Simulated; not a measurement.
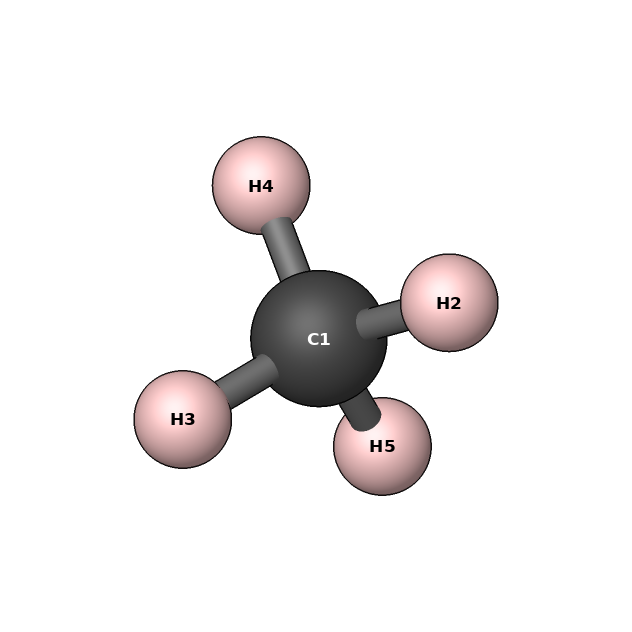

The questions are on Mulliken charges. The geometry was computed by an optimisation with PBE0-D4/def2-TZVP. Properties computed with RKS PBE0-D4/def2-TZVP.

Give the Mulliken charges atom by atom.

```json
{"atom": "C1", "value (e)": "−0.53"}
{"atom": "H2", "value (e)": "0.13"}
{"atom": "H3", "value (e)": "0.13"}
{"atom": "H4", "value (e)": "0.13"}
{"atom": "H5", "value (e)": "0.13"}
```

Mulliken values depend strongly on the basis set and can even reverse the polarity of a bond.

Time and hardware: the PBE0-D4/def2-TZVP vibrational analysis behind this (5 atoms in its input) took 2.3 s of wall time on 4 threads of Arm Neoverse V1. The host was shared, and the program was a development build.
